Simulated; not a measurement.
## Single-point calculation, with input and output: GdSi (part 1 of 2)

- system: GdSi (8 atoms in the cell)
- method: DFT, r2SCAN, plane waves, PAW, Ueff = 1 eV on Gd f, spin-polarised

The structure was built on a prototype by a generator; it need not be a known phase. Figures and captions count atoms from 1; the log counts them from 0 in places.

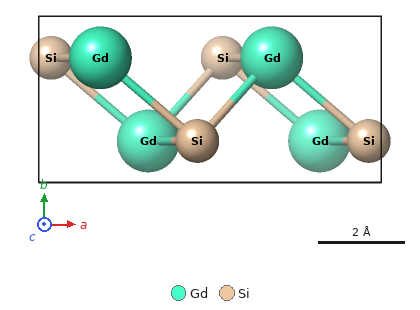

**Figure 1.** The structure as given in the input (ball-and-stick view of the cell of the calculation, along the c axis). An atom can appear more than once, as a periodic image.

The input
```yaml
crystal:
  lattice:
    - [7.971985494026, 0.0, 0.0]
    - [0.0, 3.868043388198, 0.0]
    - [0.0, 0.0, 5.738801452709]
  atoms:
    - { symbol: Gd, position: [0.8196420704733, 0.25, 0.1152352766867], spin: 7.0 }
    - { symbol: Gd, position: [0.3196420704733, 0.25, 0.3847647233133], spin: 7.0 }
    - { symbol: Gd, position: [0.1803575059771, 0.75, 0.8847642666686], spin: -7.0 }
    - { symbol: Gd, position: [0.6803575059771, 0.75, 0.6152357333314], spin: -7.0 }
    - { symbol: Si, position: [-0.03683731576855, 0.25, 0.6261099759669] }
    - { symbol: Si, position: [0.4631626842315, 0.25, 0.8738900240331] }
    - { symbol: Si, position: [1.036837739318, 0.75, 0.373889095955] }
    - { symbol: Si, position: [0.5368377393181, 0.75, 0.126110904045] }
basis:
  ecutwfc: 420
  ecutrho_ratio: 4
kpoints:
  mp_grid: { grid: [4, 6, 4] }
hamiltonian:
  xc: r2scan
  hubbard: { sites: [{ species: Gd, l: f, u_eff: 1.0 }], double_counting: fll }
scf:
  occupations: { method: gaussian, width: 0.05 }
output:
  forces: true
  stress: true
  write_density: true
  write_potential: true
  elf: true
  volumetric_format: npy
magnetization:
  spin_polarized: true
```

Machine: 8 threads of Arm Neoverse V2, 24 GiB of memory available, shared host.

Command:
```bash
dft run input.yaml --threads 8 --pin off --max-ram 12288MiB --backend cpu --events-out ev --progress --plain --runs-dir out
```

The program's output
```
Warning: basis.ecutwfc = 420 eV is below the records' recommended 500 eV, and the density's cutoff is lower with it unless basis.ecutrho_ratio is high enough to keep the records' density cutoff: compare with a run at a higher cutoff
Warning: basis.ecutrho_ratio = 4 (ecutrho = 1680 eV) is below the records' recommended 2000 eV
Gd: projections on atomic orbitals take those of the free atom [Kr 4d10] 4f7 5s2 5p6 5d1 6s2, of charge +0.00 (hamiltonian.pseudopotentials.projection_atoms); the dataset's partial waves leave at most 2.5e-4 of an orbital's norm unspanned inside its sphere
Si: projections on atomic orbitals take those of the free atom [Ne] 3s2 3p2, of charge +0.00 (hamiltonian.pseudopotentials.projection_atoms); the dataset's partial waves leave at most 6.1e-8 of an orbital's norm unspanned inside its sphere
Engine: dft, aarch64-unknown-linux-gnu
Pseudopotentials: kind: paw
Pseudopotential: Gd, paw, valence charge 18, recommended cutoff 500 eV (meta_gga), Gd.paw
Pseudopotential: Si, paw, valence charge 4, recommended cutoff 500 eV (meta_gga), Si.paw
Functional definition: r2SCAN
  parameter k0 = 0.174
  parameter k1 = 0.065
  parameter a1 = 4.9479
  exchange = r2scan_x(k0 = k0, k1 = k1, a1 = a1)
  correlation = r2scan_c
Crystal: 8 atoms, lattice volume = 176.962 Å³
Basis set: ecut = 420 eV, 3493 PW (Γ), exchange–correlation on 216×108×160 points (64 copies of the dense FFT grid, shifted against one another)
Bands: 70, of which v1, the nominal top of the filled ones, is band 44 counted from 1 (43 counted from 0)
Symmetry: 4 space group operations
Space group: Pmc21 (ITA 26), of the structure as read, at distance tolerance 5.6e-5 Å
Magnetic group: BNS 62.443 (UNI 541), of the structure as read, at distance tolerance 5.6e-5 Å
k-points: 36 of 96 (time reversal used)
Non-local potential: Gd, projectors of the file, l = 0: 3, l = 1: 2, l = 2: 2, l = 3: 3
Non-local potential: Si, projectors of the file, l = 0: 2, l = 1: 2, l = 2: 2
PAW form: soft (Blöchl's): semilocal exchange-correlation on the pseudo side does not see the compensation charge
PAW frozen core: Gd, regenerated for the run's functional (the file was generated under x = pbe(κ = 0.804, μ = 0.2195149727645171), c = pbe(β = 0.06672455060314922))
PAW frozen core: Si, regenerated for the run's functional (the file was generated under x = pbe(κ = 0.804, μ = 0.2195149727645171), c = pbe(β = 0.06672455060314922))
PAW one-centre angular grid: Gd, 2702 points (default); XC on 224 Gauss nodes
PAW one-centre angular grid: Si, 302 points (default); XC on 160 Gauss nodes
Initial density: superposition of atomic densities (chi_scale 0.1, normalization cell)
Starting moments: Σ|m| = 28 μB on 4 of 8 sites
Starting magnetic order: antiferromagnet; an inversion exchanges its spin sublattices: spin-degenerate at every k-point
Initial wavefunctions: pseudopotential atomic-orbital guess
Functional: x = r2scan, c = r2scan; τ floored in thin density (d = 2e-4 eV/Å³)
SCF iter   1: F=—  HF=-39943.809397 eV  |F-HF|=—  |Δ(HF+E_count)|=         —  Δρ=3.59e-2 (↑3.59e-2 ↓3.59e-2)  dr2=4.85e0  dr2_τ=5.63e-2  dr2_m=1.23e0  M=0.000 μB ∫|m|=28.574 μB  β_m=0.30  ethr=3.10e-3  ⟨swp⟩=6.1  Hψ=22031  notcnv=0  defer=67
Mixer restart at iter 1: flushing history
preconditioner: auto → Kerker (q_TF=auto, 2.428 Å⁻¹)  [metal: Δε(μ)=0.025 eV  Ē_g=11.870 eV  σ=0.050 eV  W_gap=0.28  n_scr=44 (ndim 8)  ℏωp=25.0 eV  f_vac=0.000  D(μ)=6.92/eV (n_scr^D=56)]
spin=Collinear: Kerker preconditioning applied to the charge; magnetization (m = ρ↑ − ρ↓) channel mixes plain (no charge-response kernel on spin).
SCF iter   2: F=—  HF=-39945.670499 eV  |F-HF|=—  |Δ(HF+E_count)|=    1.86e0  Δρ=2.91e-2 (↑2.91e-2 ↓2.91e-2)  dr2=3.22e0  dr2_τ=1.64e-2  dr2_m=8.40e-1  M=-0.000 μB ∫|m|=28.817 μB  β_m=0.30  ethr=3.10e-3  ⟨swp⟩=3.6  Hψ=8421  notcnv=0  defer=1444  κ⁻¹=1.0e0(r=1)
SCF iter   3: F=—  HF=-39947.620005 eV  |F-HF|=—  |Δ(HF+E_count)|=    1.95e0  Δρ=3.84e-3 (↑3.84e-3 ↓3.83e-3)  dr2=6.79e-2  dr2_τ=3.84e-3  dr2_m=4.09e-3  M=-0.000 μB ∫|m|=29.382 μB  β_m=0.30  ethr=3.10e-3  ⟨swp⟩=4.0  Hψ=9236  notcnv=0  defer=1444  κ⁻¹=1.6e-2(r=2)
SCF iter   4: F=—  HF=-39947.548843 eV  |F-HF|=—  |Δ(HF+E_count)|=   7.12e-2  Δρ=2.70e-3 (↑2.70e-3 ↓2.69e-3)  dr2=3.48e-2  dr2_τ=5.61e-4  dr2_m=1.91e-3  M=-0.000 μB ∫|m|=29.405 μB  β_m=0.30  ethr=7.71e-5  ⟨swp⟩=3.4  Hψ=8491  notcnv=0  defer=1428  κ⁻¹=2.3e-3(r=3)
SCF iter   5: F=—  HF=-39947.552095 eV  |F-HF|=—  |Δ(HF+E_count)|=   3.25e-3  Δρ=1.93e-3 (↑1.93e-3 ↓1.93e-3)  dr2=1.41e-2  dr2_τ=1.17e-4  dr2_m=2.78e-3  M=-0.000 μB ∫|m|=29.444 μB  β_m=0.30  ethr=3.95e-5  ⟨swp⟩=2.5  Hψ=7430  notcnv=0  defer=1428  κ⁻¹=4.9e-4(r=4)
SCF iter   6: F=—  HF=-39947.584536 eV  |F-HF|=—  |Δ(HF+E_count)|=   3.24e-2  Δρ=8.63e-4 (↑8.63e-4 ↓8.63e-4)  dr2=3.62e-3  dr2_τ=8.72e-5  dr2_m=8.56e-5  M=-0.001 μB ∫|m|=29.519 μB  β_m=0.31  ethr=1.60e-5  ⟨swp⟩=2.6  Hψ=8788  notcnv=0  defer=1428  κ⁻¹=7.6e-5(r=5)
SCF iter   7: F=—  HF=-39947.582513 eV  |F-HF|=—  |Δ(HF+E_count)|=   2.02e-3  Δρ=5.74e-4 (↑5.74e-4 ↓5.74e-4)  dr2=9.04e-4  dr2_τ=1.49e-5  dr2_m=1.71e-4  M=-0.001 μB ∫|m|=29.514 μB  β_m=0.76  ethr=4.11e-6  ⟨swp⟩=2.7  Hψ=8054  notcnv=0  defer=1428  κ⁻¹=1.2e-5(r=6)
SCF iter   8: F=—  HF=-39947.580938 eV  |F-HF|=—  |Δ(HF+E_count)|=   1.58e-3  Δρ=2.88e-4 (↑2.88e-4 ↓2.87e-4)  dr2=4.92e-4  dr2_τ=4.22e-6  dr2_m=4.03e-6  M=-0.001 μB ∫|m|=29.534 μB  β_m=0.62  ethr=1.03e-6  ⟨swp⟩=2.4  Hψ=8000  notcnv=0  defer=1428  κ⁻¹=5.2e-6(r=7)
SCF iter   9: F=—  HF=-39947.580433 eV  |F-HF|=—  |Δ(HF+E_count)|=   5.05e-4  Δρ=7.33e-5 (↑7.33e-5 ↓7.31e-5)  dr2=1.87e-5  dr2_τ=4.46e-7  dr2_m=1.97e-6  M=-0.002 μB ∫|m|=29.543 μB  β_m=0.76  ethr=5.60e-7  ⟨swp⟩=2.0  Hψ=8454  notcnv=0  defer=1428  κ⁻¹=1.4e-6(r=8)
SCF iter  10: F=—  HF=-39947.580568 eV  |F-HF|=—  |Δ(HF+E_count)|=   1.34e-4  Δρ=4.08e-5 (↑4.08e-5 ↓4.08e-5)  dr2=7.49e-6  dr2_τ=7.13e-8  dr2_m=1.25e-6  M=-0.003 μB ∫|m|=29.547 μB  β_m=0.70  ethr=2.13e-8  ⟨swp⟩=2.0  Hψ=8337  notcnv=0  defer=1428  κ⁻¹=2.9e-7(r=8)
SCF iter  11: F=—  HF=-39947.580594 eV  |F-HF|=—  |Δ(HF+E_count)|=   2.64e-5  Δρ=3.13e-5 (↑3.13e-5 ↓3.01e-5)  dr2=3.94e-6  dr2_τ=3.65e-8  dr2_m=2.51e-7  M=-0.005 μB ∫|m|=29.550 μB  β_m=0.72  ethr=8.52e-9  ⟨swp⟩=3.0  Hψ=8416  notcnv=0  defer=1428  κ⁻¹=1.1e-5(r=8)
SCF iter  12: F=—  HF=-39947.580592 eV  |F-HF|=—  |Δ(HF+E_count)|=   2.00e-6  Δρ=1.65e-5 (↑1.65e-5 ↓1.21e-5)  dr2=8.58e-7  dr2_τ=8.21e-9  dr2_m=1.74e-7  M=-0.008 μB ∫|m|=29.550 μB  β_m=0.71  ethr=4.48e-9  ⟨swp⟩=2.4  Hψ=8424  notcnv=0  defer=1414  κ⁻¹=1.1e-6(r=8)
SCF iter  13: F=—  HF=-39947.580595 eV  |F-HF|=—  |Δ(HF+E_count)|=   3.34e-6  Δρ=1.82e-5 (↑1.82e-5 ↓1.32e-5)  dr2=8.75e-7  dr2_τ=1.01e-8  dr2_m=2.76e-7  M=-0.012 μB ∫|m|=29.550 μB  β_m=0.70  ethr=9.75e-10  ⟨swp⟩=2.5  Hψ=7920  notcnv=0  defer=1413  κ⁻¹=3.8e-7(r=8)
SCF iter  14: F=—  HF=-39947.580594 eV  |F-HF|=—  |Δ(HF+E_count)|=   1.87e-6  Δρ=1.57e-5 (↑1.57e-5 ↓1.11e-5)  dr2=7.69e-7  dr2_τ=7.40e-9  dr2_m=1.59e-7  M=-0.008 μB ∫|m|=29.550 μB  β_m=0.80  ethr=9.75e-10  ⟨swp⟩=2.6  Hψ=7856  notcnv=0  defer=1412  κ⁻¹=1.9e-6(r=8)
SCF iter  15: F=—  HF=-39947.580595 eV  |F-HF|=—  |Δ(HF+E_count)|=   1.70e-6  Δρ=9.12e-6 (↑9.12e-6 ↓6.25e-6)  dr2=4.05e-7  dr2_τ=2.79e-9  dr2_m=3.78e-8  M=-0.003 μB ∫|m|=29.550 μB  β_m=0.30  ethr=8.73e-10  ⟨swp⟩=3.0  Hψ=8603  notcnv=0  defer=1412  κ⁻¹=2.1e-6(r=8)
SCF iter  16: F=—  HF=-39947.580596 eV  |F-HF|=—  |Δ(HF+E_count)|=   7.90e-7  Δρ=5.84e-6 (↑5.84e-6 ↓5.72e-6)  dr2=1.56e-7  dr2_τ=1.91e-9  dr2_m=3.07e-8  M=-0.000 μB ∫|m|=29.550 μB  β_m=1.00  ethr=4.61e-10  ⟨swp⟩=3.0  Hψ=8649  notcnv=0  defer=1412  κ⁻¹=2.4e-6(r=8)
SCF iter  17: F=—  HF=-39947.580596 eV  |F-HF|=—  |Δ(HF+E_count)|=   2.08e-7  Δρ=3.19e-6 (↑3.19e-6 ↓2.97e-6)  dr2=4.48e-8  dr2_τ=4.70e-10  dr2_m=2.14e-9  M=-0.000 μB ∫|m|=29.550 μB  β_m=1.00  ethr=1.14e-10  ⟨swp⟩=20.6  Hψ=49586  notcnv=0  κ⁻¹=1.8e-4(r=8)
SCF iter  18: F=-39947.580596 eV  HF=-39947.580596 eV  |F-HF|=1.37e-8  |Δ(HF+E_count)|=   6.38e-8  Δρ=1.55e-6 (↑1.50e-6 ↓1.55e-6)  dr2=1.03e-8  dr2_τ=1.07e-10  dr2_m=3.27e-10  M=0.000 μB ∫|m|=29.551 μB  ethr=5.09e-11  ⟨swp⟩=11.0  Hψ=33729  notcnv=0
SCF 1 converged in 18 iterations: F = -39947.580596 eV  dr2 = 1.03e-8
  greatest PAW one-centre occupation: 0.990 electrons in one spin orbital (limit 2), on the Gd atom at site 1 (counted from 0), in its partial waves of l = 0
```

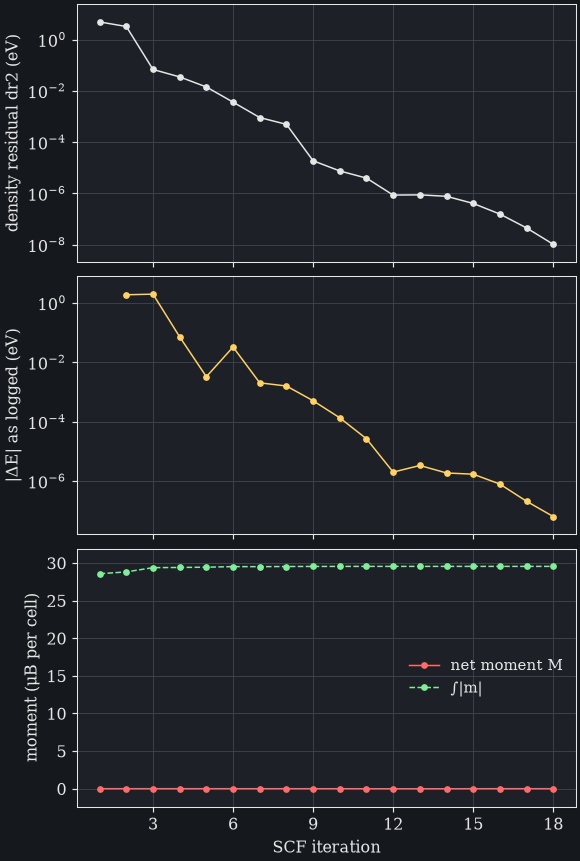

**Figure 2.** Convergence of the self-consistent field: density residual dr2, size of the energy change and magnetic moment against the SCF iteration. The residual falls almost steadily, with no more than small rises. The net moment stays at 0.0 μB per cell.

```
WARN: an SCF from ferromagnetic starting moments (-7.00, -7.00, -7.00, -7.00, 0.00, 0.00, 0.00, 0.00 Bohr magnetons, atom by atom) was not made, by what the run has read of turns of its moments that order reads lower: the deck asks for what bars it, or types moments that do (magnetization.spin_polarized, in the input reference, names some of the keys), or the run goes by scf.lower_state_search: light, the default, which as a rule tries one only behind a close that has lost an order of both signs, or on which an open d or half-filled 4f shell of a PAW file has lost a moment that was set nearer to Hund's than to what is left; or, under a Hubbard U, one that names an f shell that the input leaves bare beside given moments, or a larger moment for a shell of low spin that is given one. standard, with a start from the atoms, tries one behind each close (in a relaxation, ahead of its steps or at their end). To set out from that order, type those moments (crystal.atoms[].spin; where shells were raised to Hund's moment, beside crystal.symmetry.detect: false) under scf.lower_state_search: light. The bands of the close that named these starting moments, or of the one ahead of a search that led to it (under cold or Methfessel-Paxton smearing those of the Gaussian ahead of it) read a cost of -165.09 meV for the turn to them, carried on from a small turn
this state was not tested for a lower state beside it, because the mixer in use, unlike msr1, does not test its closes by its own steps (another_mixer; see scf.mixing.algorithm and scf.lower_state_search)
SCF converged after 18 iterations
Magnetization: 0.0002 μB (44.0001 up, 43.9999 down)
Absolute magnetization: 29.5513 μB (∫|ρ↑−ρ↓|, with the PAW one-centre terms)
Spin contamination: 14.2542 ħ² per cell (⟨S²⟩ above its minimum at these occupations)
Per-site moments (μB) at R_I (Å): [(7.123482696959321, 1.2255596296905045), (7.123482696959321, 1.2255596296905047), (-7.123453975981714, 1.2255616746492903), (-7.123453975981711, 1.2255616746492906), (0.015826218610648448, 1.0255004424819798), (0.01582621861064774, 1.0255004424819796), (-0.015823038590879787, 1.0255004424819798), (-0.01582303859087977, 1.0255004424819796)]
Free energy (F): -39947.580596 eV
Harris-Foulkes:  -39947.580596 eV  (|F-HF|=1.37e-8)
Internal energy: -39947.567284 eV  (E = F + TS)
E sigma→0 (E₀):  -39947.573940 eV
Entropy (-TS):   -0.013312 eV (-1.664 meV/atom)
Fermi energy:    12.447350 eV
```

Cost: the run behind this (8 atoms in its input) needed 50 s of wall time on 8 threads of Arm Neoverse V2. The machine was shared, so the time is rough. The program was a development build.
